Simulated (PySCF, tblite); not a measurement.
# C₅H₈GeO₂: geometry, infrared bands and NMR shifts

Wanted: the infrared bands and NMR shifts of C₅H₈GeO₂ (`C=C/[C]([GeH3])=C\OC=O`), by calculation.

Computed with tblite 0.8.0 and PySCF 2.14.0, with density-fitted response routines of our own, on a single molecule in the gas phase. Atoms are numbered from 0 throughout.

## 1. The starting structure

16 atoms, charge 0, multiplicity 1; geometry from: force field or distance geometry start.

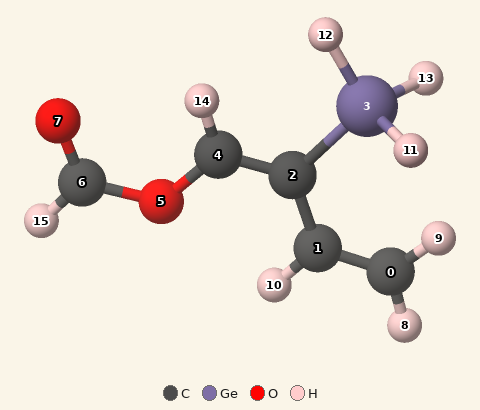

As it starts; carbon dark grey, germanium purple, oxygen red, hydrogen pink, atoms numbered.

## 2. Relaxing the molecule with GFN2-xTB

The job: settings as JSON, then the geometry in Å.

```
{"job": {"kind": "relax", "xc": "GFN2-xTB", "basis": "xTB"}, "charge": 0, "multiplicity": 1}
C     -1.847300    -1.839200    -0.001700
C     -0.626000    -1.334600    -0.078100
C     -0.299600     0.103600     0.067000
Ge    -1.700400     1.429800     0.342900
C      0.952100     0.541800    -0.006000
O      2.009700    -0.344300    -0.222600
C      3.347700     0.071100    -0.310700
O      3.671800     1.287500    -0.197400
H     -2.005600    -2.905600    -0.104500
H     -2.728000    -1.213200     0.161100
H      0.184600    -2.043800    -0.230400
H     -2.702000     1.375300    -0.831300
H     -1.089000     2.843100     0.460100
H     -2.443500     1.095200     1.666400
H      1.151200     1.612600     0.088100
H      4.116700    -0.670300    -0.455500
```

The run is started by

```bash
$ OMP_NUM_THREADS=1 python probes_run.py task.json out
```

This one command runs all jobs of the session in turn.

Standard output:

```text
step      E/eV     max force
  0    -673.60153    5.232
  1    -673.78092    5.481
  2    -673.97036    1.126
  3    -674.01560    0.880
  4    -674.09539    0.723
  5    -674.11502    0.521
  6    -674.12934    0.248
  7    -674.13203    0.213
  8    -674.13475    0.162
  9    -674.13916    0.168
 10    -674.14094    0.144
 11    -674.14372    0.105
 12    -674.14515    0.114
 13    -674.14619    0.094
 14    -674.14679    0.061
 15    -674.14720    0.052
 16    -674.14745    0.035
 17    -674.14761    0.030
 18    -674.14771    0.026
 19    -674.14778    0.020
 20    -674.14781    0.018
 21    -674.14784    0.017
 22    -674.14787    0.017
 23    -674.14793    0.028
 24    -674.14802    0.033
 25    -674.14812    0.027
 26    -674.14821    0.022
 27    -674.14829    0.024
 28    -674.14835    0.024
 29    -674.14841    0.016
 30    -674.14845    0.015
 31    -674.14849    0.017
 32    -674.14854    0.020
 33    -674.14857    0.018
 34    -674.14861    0.014
 35    -674.14863    0.011
 36    -674.14865    0.013
 37    -674.14867    0.010
 38    -674.14868    0.007
```

The steps of the relaxation: (not every step is listed)

```csv
step,energy from step 0 (eV),largest force (eV/Å)
0,0.0000,5.2323
1,-0.1794,5.4805
2,-0.3688,1.1264
3,-0.4141,0.8804
4,-0.4939,0.7232
5,-0.5135,0.5212
6,-0.5278,0.2477
7,-0.5305,0.2128
8,-0.5332,0.1619
10,-0.5394,0.1441
12,-0.5436,0.1136
14,-0.5453,0.0609
16,-0.5459,0.0345
18,-0.5462,0.0257
20,-0.5463,0.0185
22,-0.5463,0.0173
24,-0.5465,0.0330
26,-0.5467,0.0216
28,-0.5468,0.0242
30,-0.5469,0.0153
32,-0.5470,0.0201
33,-0.5470,0.0183
34,-0.5471,0.0140
35,-0.5471,0.0114
36,-0.5471,0.0130
37,-0.5471,0.0102
38,-0.5471,0.0073
```

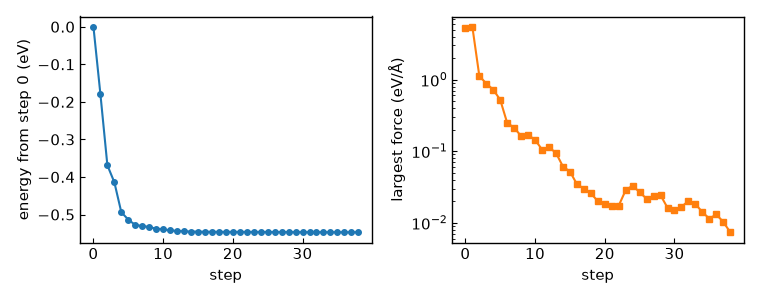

Energy and largest force along the relaxation.

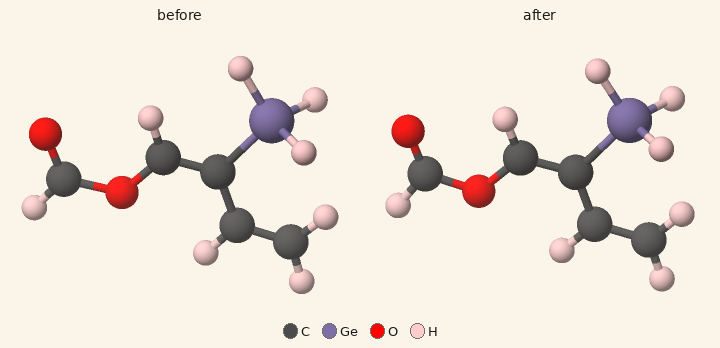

Before and after, at one scale.

Close pairs (by a distance rule), those that changed most:

| bond | before (Å) | after (Å) | change (Å) |
| --- | --- | --- | --- |
| O5–C6 | 1.404 | 1.328 | -0.076 |
| C6–O7 | 1.264 | 1.195 | -0.069 |
| Ge3–H13 | 1.554 | 1.495 | -0.060 |
| Ge3–H12 | 1.544 | 1.491 | -0.054 |
| Ge3–H11 | 1.544 | 1.495 | -0.050 |
| C1–C2 | 1.482 | 1.449 | -0.033 |
| C6–H15 | 1.078 | 1.102 | +0.024 |
| C4–O5 | 1.397 | 1.380 | -0.016 |

The next job starts from the end point, and lists it.

## 3. Harmonic vibrations with GFN2-xTB

The job: settings as JSON, then the geometry in Å.

```
{"job": {"kind": "ir", "xc": "GFN2-xTB", "basis": "xTB"}, "charge": 0, "multiplicity": 1}
C     -1.842476    -1.824290    -0.000782
C     -0.605045    -1.348769    -0.071858
C     -0.283666     0.058274     0.056382
Ge    -1.684714     1.392742     0.347653
C      0.977249     0.497151    -0.019393
O      2.046197    -0.351960    -0.222398
C      3.266704     0.168341    -0.284832
O      3.564204     1.320782    -0.183292
H     -2.057231    -2.874431    -0.099009
H     -2.685786    -1.167609     0.159581
H      0.231730    -2.016329    -0.232952
H     -2.673791     1.396633    -0.772862
H     -1.055765     2.741297     0.436104
H     -2.435800     1.127008     1.612265
H      1.246572     1.542721     0.071846
H      3.984019    -0.652615    -0.448815
```

Standard output:

```text
mode    cm-1     km/mol
  1      47.3      3.17
  2      99.4      2.83
  3     100.5      1.44
  4     149.0      1.66
  5     167.1      1.09
  6     169.4      0.65
  7     260.4      6.14
  8     302.1      6.13
  9     302.6      6.51
 10     414.4     22.58
 11     434.7     16.93
 12     521.8     84.81
 13     543.2     58.93
 14     657.8     13.87
 15     686.9     12.95
 16     771.3    363.86
 17     795.7     70.87
 18     831.9      0.12
 19     852.5     89.01
 20     864.7     91.97
 21     886.3     23.32
 22     927.7      8.27
 23     943.4      3.40
 24     996.9     19.63
 25    1022.8     28.12
 26    1141.9    551.24
 27    1175.1     16.62
 28    1271.1      1.51
 29    1300.6      0.77
 30    1356.4     14.58
 31    1391.2      3.95
 32    1617.6     34.33
 33    1660.5      2.15
 34    1777.5    753.74
 35    1999.9    132.01
 36    2072.4    442.15
 37    2099.9    365.91
 38    2839.0     88.99
 39    3034.7     12.13
 40    3051.6      0.39
 41    3062.0     59.23
 42    3126.8     35.93
```

The strongest bands and the atoms that carry them (share of the mass-weighted mode):

```
cm⁻¹  km/mol                         atoms
 771   363.9  H12 34 %, H13 30 %, H11 30 %
 852    89.0  H12 48 %, H13 22 %, H11 21 %
 865    92.0  H11 44 %, H13 42 %, H12 11 %
1142   551.2              O5 52 %, C6 33 %
1778   753.7              C6 59 %, O7 39 %
2000   132.0  H13 40 %, H11 39 %, H12 21 %
2072   442.1            H11 49 %, H13 49 %
2100   365.9  H12 78 %, H11 10 %, H13 10 %
```

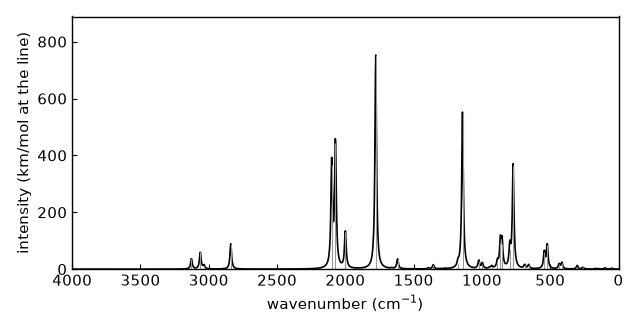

The infrared spectrum from these modes, unscaled. Lines are broadened to a width of 14 cm⁻¹ (Lorentzian).

## 4. NMR shieldings: PBE0/pcSseg-1

The job, as its differences from that of step 3:

```diff
@@ -1,2 +1,2 @@
-{"job": {"kind": "ir", "xc": "GFN2-xTB", "basis": "xTB"}, "charge": 0, "multiplicity": 1}
+{"job": {"kind": "nmr", "xc": "PBE0", "basis": "pcSseg-1"}, "charge": 0, "multiplicity": 1}
 C     -1.842476    -1.824290    -0.000782
```

Level: GIAO PBE0/pcSseg-1 NMR shielding, non-relativistic, gas phase.

Standard output:

```text
coarse grid: 63456 points
cycle   1  E = -2421.6476038894  dE =  6.461e-01  |g| = 1.202e+00  |ddm| = 3.870e+00
cycle   2  E = -2421.2699592141  dE =  3.776e-01  |g| = 1.817e+00  |ddm| = 1.738e+00
cycle   3  E = -2421.7977178179  dE = -5.278e-01  |g| = 4.424e-01  |ddm| = 1.353e+00
cycle   4  E = -2421.8306714775  dE = -3.295e-02  |g| = 1.134e-01  |ddm| = 3.359e-01
cycle   5  E = -2421.8325252868  dE = -1.854e-03  |g| = 3.780e-02  |ddm| = 8.340e-02
cycle   6  E = -2421.8327476408  dE = -2.224e-04  |g| = 7.859e-03  |ddm| = 2.503e-02
cycle   7  E = -2421.8327571133  dE = -9.473e-06  |g| = 3.067e-03  |ddm| = 8.797e-03
final grid: 134472 points
cycle   8  E = -2421.8327494014  dE =  5.289e-06  |g| = 5.568e-03  |ddm| = 7.858e-03
cycle   9  E = -2421.8327306279  dE =  1.877e-05  |g| = 1.032e-02  |ddm| = 1.334e-02
cycle  10  E = -2421.8327571836  dE = -2.656e-05  |g| = 2.841e-04  |ddm| = 8.559e-03
cycle  11  E = -2421.8327572005  dE = -1.695e-08  |g| = 6.431e-05  |ddm| = 2.052e-04
cycle  12  E = -2421.8327572013  dE = -7.099e-10  |g| = 1.302e-05  |ddm| = 4.594e-05
converged SCF energy = -2421.8327572013

GIAO shielding tensors (ppm)
atom      isotropic    diamagn.    paramagn.     s11        s22        s33       span
  0 C       60.388     256.212    -195.824    -41.779     64.440    158.503    200.282
  1 C       46.595     252.322    -205.727    -69.509     42.539    166.755    236.264
  2 C       62.723     263.764    -201.042    -23.676     59.991    151.854    175.530
  3 Ge    1569.034    2755.357   -1186.323   1495.585   1535.013   1676.503    180.918
  4 C       42.728     255.931    -213.203    -53.157     65.343    115.998    169.155
  5 O       70.250     401.669    -331.419   -110.175     89.375    231.551    341.726
  6 C       26.109     242.300    -216.191    -81.984     73.652     86.660    168.644
  7 O     -107.400     401.317    -508.717   -399.158   -231.750    308.709    707.867
  8 H       26.071      29.355      -3.284     24.494     24.504     29.214      4.720
  9 H       26.181      32.712      -6.531     23.351     23.690     31.501      8.151
 10 H       24.137      32.607      -8.471     21.076     22.990     28.343      7.267
 11 H       27.630      29.494      -1.864     21.287     22.502     39.100     17.814
 12 H       28.103      29.666      -1.563     21.219     23.673     39.416     18.197
 13 H       27.626      29.473      -1.847     21.283     22.499     39.096     17.813
 14 H       23.945      35.357     -11.413     17.954     22.584     31.296     13.343
 15 H       23.624      24.984      -1.360     18.744     24.205     27.923      9.179
```

Wall time 40 s (1 thread of Arm Neoverse V1, shared host); peak memory 1 GiB.

Shifts follow as δ = σ(reference) − σ, with reference shieldings (ppm) from runs at the same level and on the same kind of geometry: ¹H TMS 31.72, ¹³C TMS 186.9, ¹⁷O H2O 336.1, ⁷³Ge GeMe4 1331. The references are single molecules in the gas phase, so shifts against H2O, NH3, PH3, H3PO4 or CFCl3 are not on the usual liquid scales and can be off by tens of ppm. Atoms listed in one row are averaged.

```csv
atoms,environment,σ (ppm),δ (ppm)
C6,ester carbonyl carbon,26.1,160.8
C4,alkene carbon bearing oxygen,42.7,144.2
C1,alkene CH,46.6,140.3
C0,terminal =CH2 carbon,60.4,126.5
C2,β carbon of an enol-ether or enamine type C=C,62.7,124.2
H15,hydrogen on an ester carbonyl carbon,23.62,8.09
H14,hydrogen on an alkene carbon bearing oxygen,23.94,7.77
H10,hydrogen on an alkene CH,24.14,7.58
H8,hydrogen on a terminal =CH2 carbon,26.07,5.65
H9,hydrogen on a terminal =CH2 carbon,26.18,5.54
"H11, H12, H13",hydrogen on a germanium bonded to C,27.79,3.93
Ge3,"germanium bonded to C, 3 H",1569,-238
O7,ester carbonyl oxygen,-107.4,443.5
O5,ester alkoxy oxygen,70.3,265.8
```

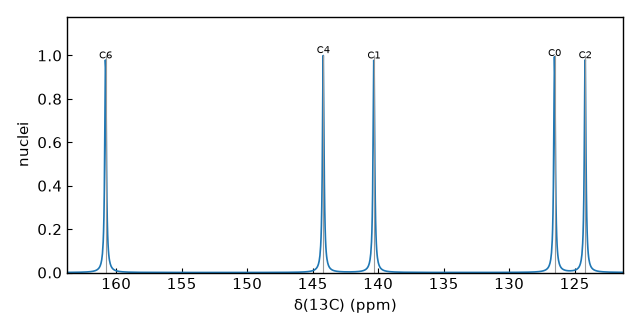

¹³C lines at the computed shifts, without couplings. Lines are broadened to a width of 0.15 ppm (Lorentzian).

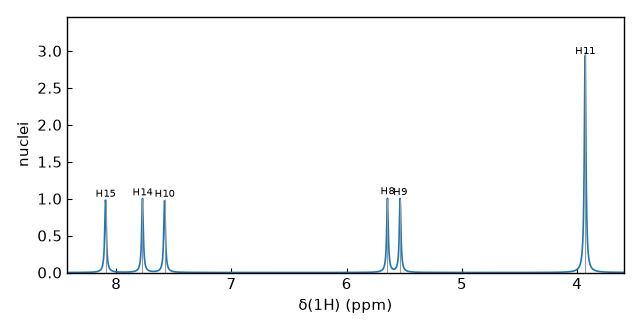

¹H lines at the computed shifts, without couplings. Lines are broadened to a width of 0.02 ppm (Lorentzian).

The run also stored atomic charges by several schemes (e):

```csv
atoms,Mulliken,IAO,Hirshfeld,ESP fit
C0,-0.16,-0.31,-0.09,-0.47
C1,-0.09,-0.14,-0.05,0.07
C2,-0.58,-0.25,-0.10,-0.31
Ge3,0.36,0.48,0.30,0.17
C4,0.26,0.03,0.02,0.24
O5,-0.42,-0.30,-0.07,-0.34
C6,0.44,0.40,0.18,0.56
O7,-0.39,-0.43,-0.24,-0.49
```

Hirshfeld charges:

C0 -0.09; C1 -0.05; C2 -0.10; Ge3 0.30; C4 0.02; O5 -0.07; C6 0.18; O7 -0.24; H8 0.05; H9 0.04; H10 0.04; H11 -0.07; H12 -0.06; H13 -0.07; H14 0.04; H15 0.07

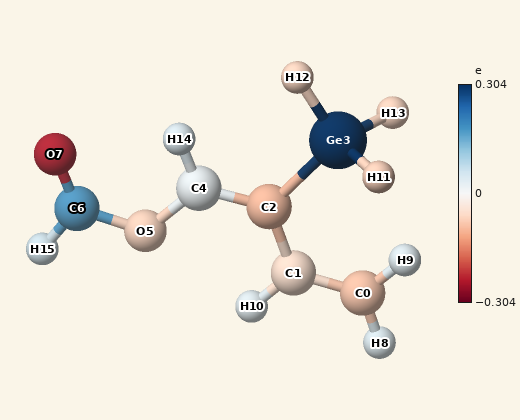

Hirshfeld charges, as colours on the atoms.

Mayer bond orders: C0–C1 1.91, C1–C2 1.08, C2–Ge3 0.80, C2–C4 1.79, C4–O5 0.90, O5–C6 1.09, C6–O7 1.97.

## 5. Outcome

| quantity | value |
| --- | --- |
| strongest single infrared mode (GFN2-xTB) | 1778 cm⁻¹, 754 km/mol |
| zero-point energy (GFN2-xTB) | 68.2 kcal/mol |
| ¹³C shifts against TMS (PBE0/pcSseg-1) | 160.8, 144.2, 140.3, 126.5, 124.2 ppm |
| ¹H shifts against TMS (PBE0/pcSseg-1, means over atoms taken as alike) | 8.09, 7.77, 7.58, 5.65, 5.54, 3.93 ppm |
| ⁷³Ge shifts against GeMe4 (PBE0/pcSseg-1) | -238 ppm |
| ¹⁷O shifts against H2O (PBE0/pcSseg-1) | 443.5, 265.8 ppm |

Over 38 steps the energy fell by 0.547 eV; of the close pairs, O5–C6 changed most, 1.404 to 1.328 Å. No mode is imaginary among the 42: a minimum at this level. The strongest single mode, at 1778 cm⁻¹, moves mainly C6 and O7. GFN2-xTB is a fitted tight-binding method: band positions and strengths are rough. Its intensities can rank the bands wrongly. C6 (ester carbonyl carbon) lies farthest downfield among carbon, at 160.8 ppm; it is a carbonyl in resonance with an O or N lone pair, the region of acids, esters and amides. At PBE0/pcSseg-1: The largest span, 708 ppm, is at O7, where the paramagnetic term is -509 ppm. Spin-orbit coupling is left out, which matters for shieldings and couplings at and beside the heavy atoms.
